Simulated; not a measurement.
# SnSe (model cell, started as zinc blende): phonons and vibrational spectra, part 2 of 2

Aim: the vibrations of SnSe (model cell, started as zinc blende), their spectra, and whether the structure is stable.

DFT PBEsol, scalar-relativistic, plane waves, PAW.

So far. Step 3 (Tight relaxation): The forces vanish by symmetry and the pressure is -0.005 GPa, within the tolerances set. The cell now holds 36.91 Å³/atom. The relaxed cell has a = 6.659 Å (conventional setting).

The structure was built from a prototype and need not be the compound's stable phase.

**4. Zone-centre response**

The zone centre comes first: it holds the modes that light can see, as far as symmetry allows. No field response is asked, since the mesh shows no gap.

Input file input.yaml:

```yaml
crystal:
  lattice:
    - [0.0, 3.3296317145, 3.3296317145]
    - [3.3296317145, 0.0, 3.3296317145]
    - [3.3296317145, 3.3296317145, 0.0]
  atoms:
    - { symbol: Sn, position: [0.0, 0.0, 0.0] }
    - { symbol: Se, position: [0.25, 0.25, 0.25] }
kpoints:
  mp_grid: { grid: [12, 12, 12] }
hamiltonian:
  xc: pbesol
scf:
  occupations: { method: methfessel_paxton, width: 0.15 }
output:
  eigenvalues: true
phonons:
  method: dfpt
```

The run is started by

```
$ dft run input.yaml --threads 4 --pin off --max-ram 7168MiB --backend cpu --events-out ev --progress --plain --runs-dir out
```

Numbers of over 12 decimals in the logs are rounded to 6 here.

The program printed:

```text
zone centre: on kpoints.mp_grid the ground state, and the responses unless they are solved on pairs of k-points, stand on 163 of the mesh's 1728 k-points, reduced under 8 symmetry operations, with k and −k counted as one. Each operation leaves every solved displacement unchanged or reverses it
[...]
Crystal: 2 atoms, lattice volume = 73.828 Å³
Basis set: ecut = 420 eV, 1459 PW (Γ), exchange–correlation on 64×64×64 points (8 copies of the dense FFT grid, shifted against one another)
Bands: 19, of which v1, the nominal top of the filled ones, is band 15 counted from 1 (14 counted from 0)
Symmetry: 24 space group operations
k-points: 163 of 1728 (irreducible under 8 space group operations, time reversal used)
[...]
SCF iter   1: F=—  HF=-11374.195551 eV  |F-HF|=—  |Δ(HF+E_count)|=         —  Δρ=1.47e-3  dr2=1.22e-3  ethr=1.77e-3  ⟨swp⟩=5.5  Hψ=14843  notcnv=0
[...]
SCF iter  10: F=-11374.194459 eV  HF=-11374.194459 eV  |F-HF|=3.64e-12  |Δ(HF+E_count)|=  7.28e-12  S|Δr|=    0.00e0  Δρ=1.23e-8  dr2=5.67e-14  ethr=1.00e-12  ⟨swp⟩=5.9  Hψ=12188  notcnv=0
the search or the solves at the SCF's close seem to have found levels that the self-consistency loop had missed (the run counts 2). By its estimate they hold under 1e-12 electrons; where the run keeps them, the occupations were computed again with them
SCF 1 converged in 10 iterations: F = -11374.194459 eV  dr2 = 5.67e-14
[...]
DFPT response loops at Γ: preconditioner auto → none (partly filled bands, converged f_vac=0.186); β = 0.50; Broyden in place of MSR1
SCF converged after 10 iterations
[...]
Free energy (F): -11374.194459 eV
[...]
Internal energy: -11374.194713 eV  (E = F + TS)
E sigma→0 (E₀):  -11374.194523 eV
Entropy (-TS):   0.000254 eV (0.127 meV/atom)
Fermi energy:    5.683654 eV
[...]
--- Band table (eV; the first three rows and the last of 163) ---
  k-point 0: bands = [... 11 lower, 0.4099, 3.3173, 3.3173, 3.3173, 7.1369, 7.1369, 7.1369, 10.3761]
  k-point 1: bands = [... 11 lower, 0.2268, 3.2724, 3.2724, 3.4100, 7.1114, 7.2151, 7.2151, 10.6786]
  k-point 2: bands = [... 11 lower, -0.2112, 3.1580, 3.1580, 3.5580, 7.1946, 7.4109, 7.4109, 11.3503]
  k-point 162: bands = [... 11 lower, -1.8531, 1.7343, 1.8234, 5.7821, 7.3005, 7.7895, 9.5890, 11.0551]
--- Phonons (Γ-DFPT): 2 representative perturbations + reference, on 163 of 1728 k-points (Σ response iterations 6) ---
  k mesh reduced under 8 symmetry operations, with k and −k counted as one. Each operation leaves every solved displacement unchanged or reverses it
  ASR residual: 1.836e-5 → 0.000e0 eV/Å²; symmetrization residual: 5.240e-6 eV/Å²
  ASR residual per site (eV/Å²): 1.84e-5 9.78e-6
  Γ frequencies (cm⁻¹): 0.00 0.00 0.00 116.60 116.60 116.60
  non-analytic LO–TO correction: not included (Born effective charges unavailable; polar crystals: no LO–TO splitting at Γ)
```

Elapsed: 18 s, on 4 threads of Arm Neoverse V2, shared host; peak memory 0.93 GiB.

In the SCF lines HF is the Harris–Foulkes energy and dr2 the Hartree energy of the density residual, in eV; the loop may stop once dr2 is under the threshold and the program's other checks hold. Hψ counts applications of the Hamiltonian.

This step gave:

```yaml
sum_rule_residual_before_enforcement: 1.84e-5 eV/Å²
point_group: -43m
highest_optical_mode_at_the_zone_centre_no_lo_to_term: 116.6 cm⁻¹
lowest_optical_zone_centre_mode: 116.6 cm⁻¹
```

Patterns of degenerate modes are one choice out of their space. The modes at Γ (shares of kinetic energy by element, %):

```
mode  frequency (cm⁻¹)  symmetry  Sn %  Se %
   1               0.0  acoustic    60    40
   2               0.0  acoustic    60    40
   3               0.0  acoustic    60    40
   4             116.6        T2    40    60
   5             116.6        T2    40    60
   6             116.6        T2    40    60
```

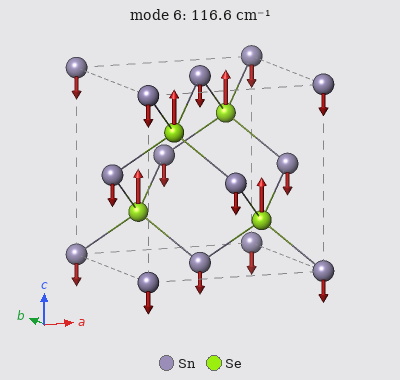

Displacement patterns of mode 6 at Γ; arrows are exaggerated. Bonds to atoms that aren't drawn are left out. Some periodic images of atoms are drawn too.

Before it was imposed, the acoustic sum rule was missed by 1.8e-5 eV/Å². Small misses are needed for a sound result but don't prove that mesh and cutoff are converged. The lowest optical mode is real, 117 cm⁻¹.

**5. Response at finite wavevector**

Stability and thermal properties need the whole zone. Linear response on a 4×4×4 q mesh gives force constants as far as a supercell of that size would.

Changes to input.yaml since step 4:

```diff
@@ -18 +18,8 @@
   method: dfpt
+  qmesh: [4, 4, 4]
+  temperatures: { t_max: 1000, t_step: 50 }
+  qpath:
+    path:
+      - [[0.0, 0.0, 0.0], [-0.5, -0.5, 0.0], [-0.375, -0.375, 0.25]]
+      - [[-0.375, 0.0, 0.375], [0.0, 0.0, 0.0], [0.0, 0.0, 0.5], [-0.5, -0.25, 0.25], [-0.5, -0.5, 0.0]]
+    npoints: 10
```

The program printed:

```text
Warning: phonons: the dynamical matrix that this run interpolates holds no multipole term above the dipole-dipole one, and a site of this crystal is no centre of inversion, so its interpolated transverse optical and acoustic branches and sound speeds can stay off near Gamma, and the density of states and the thermodynamics with them. What a run solves at a wave vector of phonons.qpoints, Gamma apart, where the deck admits one, is free of this, and under fd what a larger phonons.supercell samples
[...]
Crystal: 2 atoms, lattice volume = 73.828 Å³
Basis set: ecut = 420 eV, 1459 PW (Γ), exchange–correlation on 64×64×64 points (8 copies of the dense FFT grid, shifted against one another)
Bands: 19, of which v1, the nominal top of the filled ones, is band 15 counted from 1 (14 counted from 0)
Symmetry: 24 space group operations
k-points: 72 of 1728 (time reversal used)
[...]
SCF iter   1: F=—  HF=-11374.195529 eV  |F-HF|=—  |Δ(HF+E_count)|=         —  Δρ=1.48e-3  dr2=1.23e-3  ethr=1.77e-3  ⟨swp⟩=5.5  Hψ=6535  notcnv=0
[...]
SCF iter  10: F=-11374.194459 eV  HF=-11374.194459 eV  |F-HF|=3.64e-12  |Δ(HF+E_count)|=    0.00e0  S|Δr|=    0.00e0  Δρ=1.22e-8  dr2=5.50e-14  ethr=1.00e-12  ⟨swp⟩=5.9  Hψ=5347  notcnv=0
[...]
SCF 1 converged in 10 iterations: F = -11374.194459 eV  dr2 = 5.50e-14
[...]
SCF iter   5: F=-11374.194459 eV  HF=-11374.194459 eV  |F-HF|=3.64e-12  |Δ(HF+E_count)|=  3.64e-12  S|Δr|=    0.00e0  Δρ=9.87e-8  dr2=6.48e-12  ethr=1.00e-12  ⟨swp⟩=2.7  Hψ=3339  notcnv=0
SCF 2 converged in 5 iterations: F = -11374.194459 eV  dr2 = 6.48e-12
phonons: the bands overlap, so this run is a metal and interpolates without the dipole-dipole term. If the crystal is really an insulator or semiconductor, its LO-TO splitting is missing
NSCF: frozen V_eff on 72 k-points
WARN: eigensolver did not converge in 3 slots of this pass, the one above among them; of largest residual over every band (k=15): 1 band(s) unlocked (lowest unlocked band 18, counted from 0; max residual 1.12e-4 eV among the unlocked bands, 1.12e-4 eV over every band); of lowest unlocked band (k=15): band 18
[...]
DFPT response loops at q = (0, 0, 0) (fractional): preconditioner auto → none (partly filled bands, converged f_vac=0.186); β = 0.50; Broyden in place of MSR1
[...]
SCF converged after 10 iterations
[...]
Free energy (F): -11374.194459 eV
[...]
Internal energy: -11374.194713 eV  (E = F + TS)
E sigma→0 (E₀):  -11374.194523 eV
Entropy (-TS):   0.000254 eV (0.127 meV/atom)
Fermi energy:    5.683654 eV
[...]
--- Band table (eV; the first three rows and the last of 72) ---
  k-point 0: bands = [... 11 lower, 0.4099, 3.3173, 3.3173, 3.3173, 7.1369, 7.1369, 7.1369, 10.3761]
  k-point 1: bands = [... 11 lower, 0.2268, 3.2724, 3.2724, 3.4100, 7.1114, 7.2151, 7.2151, 10.6786]
  k-point 2: bands = [... 11 lower, -0.2112, 3.1580, 3.1580, 3.5580, 7.1946, 7.4109, 7.4109, 11.3503]
  k-point 71: bands = [... 11 lower, -1.8531, 1.7343, 1.8234, 5.7821, 7.3005, 7.7895, 9.5890, 11.0551]
--- Phonons (Γ-DFPT): 2 representative perturbations + reference (Σ response iterations 6) ---
  ASR residual: 1.855e-5 → 0.000e0 eV/Å²; symmetrization residual: 5.360e-6 eV/Å²
  ASR residual per site (eV/Å²): 1.86e-5 9.78e-6
  Γ frequencies (cm⁻¹): 0.00 0.00 0.00 116.60 116.60 116.60
--- Phonons (arbitrary-q DFPT): 8 irreducible q on the 4×4×4 mesh ---
  q = [0.0000, 0.0000, 0.0000] (star 1, of the zone-centre solve; hermiticity 4.52e-6, symmetrization 9.71e-12): -0.00 0.00 0.00 116.60 116.60 116.60
  q = [0.0000, 0.0000, 0.2500] (star 8, 2 solved perturbations on 936 of 1728 k-point pairs; hermiticity 4.60e-6, symmetrization 6.09e-9): -18.78 -18.78 41.87 115.12 115.12 135.16
[...]
q = [0.0000, 0.2500, 0.2500] (star 6, 4 solved perturbations in 1608 linear systems a pass and spin channel, the states on 510 of 1728 k-point pairs; hermiticity 3.16e-6, symmetrization 1.24e-8): -49.60 -49.60 65.24 98.15 98.15 134.34
[...]
sum rule: each row above includes the acoustic sum rule's correction from the zone centre's row sums; it moved no ω² by more than (0.21 cm⁻¹)²
  mesh force constants: q→R imaginary residual 1.22e-18; ASR residual 1.855e-5 → 0.000e0 eV/Å²; symmetrization residual 2.665e-15 eV/Å²
  interpolated dispersion: 62 rows × 6 modes
  density of states and harmonic sums: on the 16×16×16 q-mesh, interpolated from the force constants of a 4×4×4 supercell (no non-analytic term)
  largest difference from the sums on the solved wave vectors: F 6.92e-3 eV, S 8.75e-6 and C_V 1.83e-6 eV/K
  zero-point energy: 0.025235 eV/cell   skipped modes (ω ≤ 0): 289, of them read as no rigid motion or as one in doubt: 286 (1.994e0 modes/cell left out, lowest -57.80 cm⁻¹)   left out of the sums: 3.32e-1 of the cell's modes: C_V's classical limit lies that fraction below 3 k_B per atom; for a crystal, a wire or a layer, F and S can be off by more, and a phonons.interpolated_qmesh denser along its periods is the remedy for the sampling
```

The job ended after 7.6 min (4 threads; peak memory 4.3 GiB; 30 min of CPU time).

Numbers from this step:

| Property | Result |
| --- | --- |
| sum-rule residual before enforcement | 1.86e-5 eV/Å² |
| lowest frequency on the path | -57.80 cm⁻¹ |
| highest frequency on the path or at a solved wavevector | 136.7 cm⁻¹ |
| lowest mode on the q mesh (acoustic modes at Γ apart) | -57.8 cm⁻¹ |

Frequencies (cm⁻¹) solved at each irreducible wavevector; negative means imaginary. Frequencies by wavevector, by row:

```
q in reciprocal lattice units  star  mode 1  mode 2  mode 3  mode 4  mode 5  mode 6
                        0 0 0     1       0       0       0   116.6   116.6   116.6
                     0 0 0.25     8   -18.8   -18.8    41.9   115.1   115.1   135.2
                     0 0 -0.5     4   -18.6   -18.6    79.1   113.3   113.3   131.4
                  0 0.25 0.25     6   -49.6   -49.6    65.2    98.2    98.2   134.3
                  0 0.25 -0.5    24   -37.4   -37.4    88.1    97.3    98.1   128.3
                 0 0.25 -0.25    12   -44.5   -19.9    71.5   101.4   110.8   125.7
                  0 -0.5 -0.5     3   -57.8   -57.8      79      79    95.4     112
              0.25 -0.5 -0.25     6   -50.8     -35    81.9    90.8   110.1   115.2
```

Interpolated from a 4×4×4 q mesh. Phonon branches along the path, in cm⁻¹:

```
    point  branch 1  branch 2  branch 3  branch 4  branch 5  branch 6
        Γ         0         0         0       117       117       117
        X       -58       -58        79        79        95       112
        U       -48       -35        84        92       105       119
jump to K       -48       -35        84        92       105       119
        Γ         0         0         0       117       117       117
        L       -19       -19        79       113       113       131
        W       -51       -35        82        91       110       115
        X       -58       -58        79        79        95       112
```

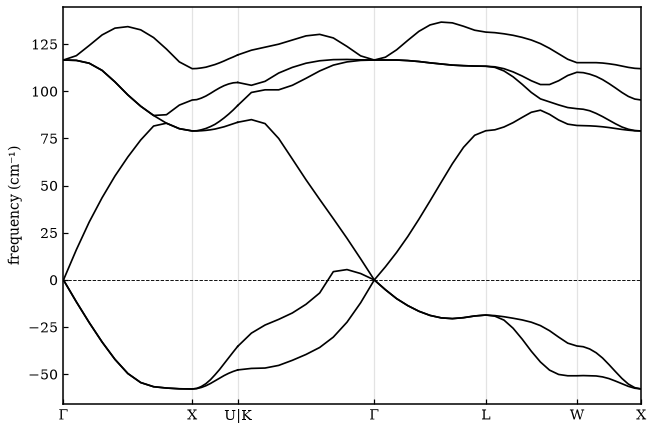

Phonon branches along the path.

The phonon density of states has structure finer than the step of the table below, so its rows give means over 10 cm⁻¹, whole bins alone (the curve runs from -57 to 137 cm⁻¹). Peaks (cm⁻¹: height): -49.0: 0.0632, 85.0: 0.0894, 103.0: 0.119, 131.0: 0.0857.

Tetrahedra on a 16×16×16 mesh, mean over bins of 2 cm-1. Interpolated from a 4×4×4 q mesh. The phonon density of states by wavenumber; means over each step:

```
wavenumber (cm⁻¹)  phonon density of states (1/cm⁻¹/cell)
              -50                                  0.0500
              -40                                  0.0498
              -30                                  0.0501
              -20                                  0.0415
              -10                                 0.00455
                0                                  6.2e-4
               10                                  2.0e-4
               20                                  7.8e-4
               30                                 0.00195
               40                                 0.00373
               50                                 0.00606
               60                                 0.00895
               70                                  0.0133
               80                                  0.0452
               90                                  0.0563
              100                                  0.0835
              110                                  0.0722
              120                                  0.0382
              130                                  0.0674
```

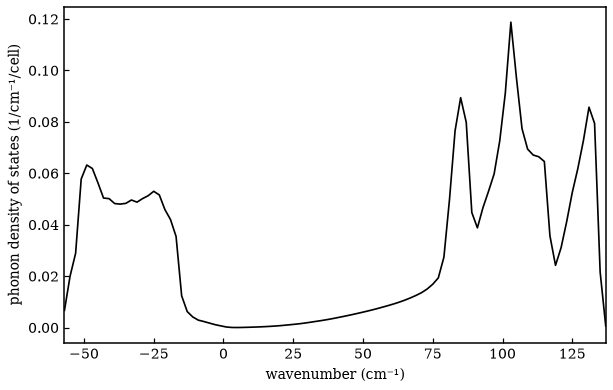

Phonon density of states against wavenumber.

The partial phonon density of states has structure finer than the step of the table below, so its rows give means over 10 cm⁻¹, whole bins alone (the curve runs from -67.7 to 151 cm⁻¹). Peaks (cm⁻¹: height): Se -48.5: 0.0488, 86.1: 0.0206, 113.6: 0.0354, 130.1: 0.0379; Sn -22.4: 0.0250, 84.8: 0.0559, 102.6: 0.0678, 130.1: 0.0363.

Phonopy on the run's constants, 15x15x15 mesh, Gaussian sigma 2.0 cm-1. Interpolated from a 4×4×4 q mesh. Partial phonon density of states against wavenumber; means over each step; values in 1/cm⁻¹/cell:

```
wavenumber (cm⁻¹)       Se       Sn
              -60  0.00459   6.6e-4
              -50   0.0397  0.00923
              -40   0.0351   0.0141
              -30   0.0306   0.0173
              -20   0.0225   0.0192
              -10  0.00246  0.00293
                0   5.3e-4   7.6e-4
               10   1.8e-4   2.6e-4
               20   3.3e-4   4.6e-4
               30   8.2e-4  0.00111
               40  0.00169  0.00215
               50  0.00291  0.00339
               60  0.00425  0.00448
               70  0.00662  0.00661
               80   0.0143   0.0302
               90   0.0157   0.0427
              100   0.0248   0.0553
              110   0.0319   0.0405
              120   0.0253   0.0157
              130   0.0324   0.0299
              140  0.00324  0.00305
```

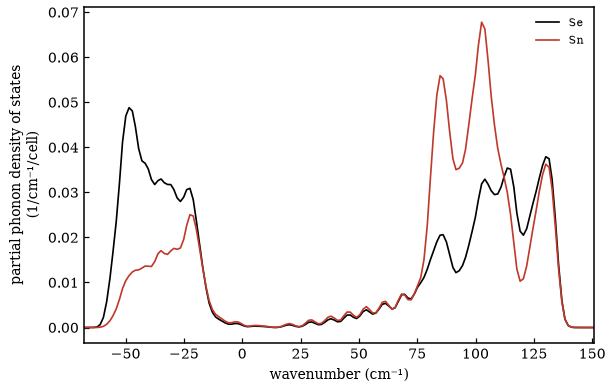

Partial phonon density of states against wavenumber.

Second derivatives of the energy by pair, one row for each kind of neighbour of each atom listed. Each entry sums the pair over the periodic images of the supercell that the q mesh stands for, and in a polar crystal it holds the long-range dipole part too. Force constants by pair, by row:

```
atom  neighbour  distance (Å)  third of the trace (eV/Å²)  along the pair's line (eV/Å²)
 Sn1     itself             0                       3.441                              –
 Sn1         Se         2.884                     -0.6501                         -1.505
 Sn1         Sn         4.709                     -0.0512                        -0.3855
 Sn1         Se         5.522                     -0.0174                         0.0388
 Sn1         Sn         6.659                     -0.0804                        -0.0672
 Sn1         Se         7.257                      0.0402                         0.0548
 Se2     itself             0                       1.626                              –
 Se2         Sn         2.884                     -0.6501                         -1.505
 Se2         Se         4.709                      0.0867                        -0.1816
 Se2         Sn         5.522                     -0.0174                         0.0388
 Se2         Se         6.659                      -0.081                        -0.1365
 Se2         Sn         7.257                      0.0402                         0.0548
```

Symmetry leaves 8 wavevectors to solve. The lowest mode among them, the acoustic zeros apart, lies at q = (0, -0.5, -0.5) and is imaginary, 57.8i cm⁻¹, so the energy falls along it.

**6. Isotope substitution, element Se, natural mass 78.971 amu**

An isotope changes the mass and not the force constants, so no new electronic calculation is needed; the shifts show which modes move this element.

The same force constants with the mass of Se changed from 78.971 to 81.917 u (phonopy, no LO-TO term). Both lists are sorted by frequency; levels can cross, so a row need not hold one and the same mode. Modes under 3 cm⁻¹ are left out. Isotope shifts, by row:

```
          q  rank  natural mass (cm⁻¹)  changed mass (cm⁻¹)
      0 0 0     4                116.6                115.3
      0 0 0     5                116.6                115.3
      0 0 0     6                116.6                115.3
   0 0 0.25     1               -18.78               -18.62
   0 0 0.25     2               -18.78               -18.62
   0 0 0.25     3                41.87                41.49
   0 0 0.25     4                115.1                  114
   0 0 0.25     5                115.1                  114
   0 0 0.25     6                135.2                133.9
   0 0 -0.5     1               -18.63               -18.46
   0 0 -0.5     2               -18.63               -18.46
   0 0 -0.5     3                79.12                78.16
   0 0 -0.5     4                113.3                112.3
   0 0 -0.5     5                113.3                112.3
   0 0 -0.5     6                131.4                130.6
0 0.25 0.25     1                -49.6               -48.99
0 0.25 0.25     2                -49.6               -48.99
0 0.25 0.25     3                65.24                64.78
0 0.25 0.25     4                98.15                97.58
0 0.25 0.25     5                98.15                97.58
0 0.25 0.25     6                134.3                132.8
```

A mode of this element alone would shift by -1.81 %. The highest zone-centre frequency without the field goes from 116.6 to 115.3 cm⁻¹ (-1.1 %). The product of the frequency ratios over all optical modes at Γ is 0.968; the product rule, (m/m′)^(3k/2) (M′/M)^(3/2) with k = 1 such atoms and M the mass of the cell, gives 0.968.

**7. Another isotope, element Sn, natural mass 118.71 amu**

The same for Sn, from 118.71 to 123.91 u.

A mode of this element alone would shift by -2.12 %. The highest zone-centre frequency without the field goes from 116.6 to 115.6 cm⁻¹ (-0.8 %). The product of the frequency ratios over all optical modes at Γ is 0.975; the product rule, (m/m′)^(3k/2) (M′/M)^(3/2) with k = 1 such atoms and M the mass of the cell, gives 0.975.

**8. Summary of results**

| Item | Value |
| --- | --- |
| space group after relaxation (within 0.01 Å) | F-43m |
| volume per atom | 36.9 Å³ |
| electronic character | no gap on this mesh |
| highest optical mode at the zone centre (no LO-TO term) | 117 cm⁻¹ |
| lowest optical zone-centre mode | 117 cm⁻¹ |
| lowest mode on the q mesh (acoustic modes at Γ apart) | -57.8 cm⁻¹ |
| highest frequency on the path or at a solved wavevector | 137 cm⁻¹ |
| imaginary modes on the 4×4×4 q mesh | yes |

In words: Modes are clearly imaginary (beyond 10i cm⁻¹) at 7 of the 8 irreducible wavevectors, most at q = (0, -0.5, -0.5) (57.8i cm⁻¹), so this structure is not a minimum of the energy. The optical modes at Γ form one degenerate level at 117 cm⁻¹. Where the functional closes the gap at Γ, the partly filled states at that one point of a Γ-centred mesh soften the zone-centre modes by up to a few per cent. With no gap, or one that is small against the smearing, the frequencies hang on the k mesh and the smearing, most of all near Kohn anomalies. A semilocal functional can close a gap that the real compound would have, so the metallic treatment may be an artefact of the level. Spin-orbit coupling is left out, which can matter for the heavy elements here. A phonon run warned that its eigensolver left some bands unconverged in a pass. The starting cell was built on a prototype and not taken from a measurement, so the phase need not exist. These are harmonic frequencies at zero temperature: anharmonic shifts, linewidths and thermal expansion are left out.

[Logs are printed without paths, hosts, clocks, repeated set-up lines and the standing remarks that a program may print on its own settings, such as how far it seeks lower states.]

[Hosts, paths, dates, database ids (printed as entryN), source tags and the programs' standing remarks are cut or masked in the printed files.]
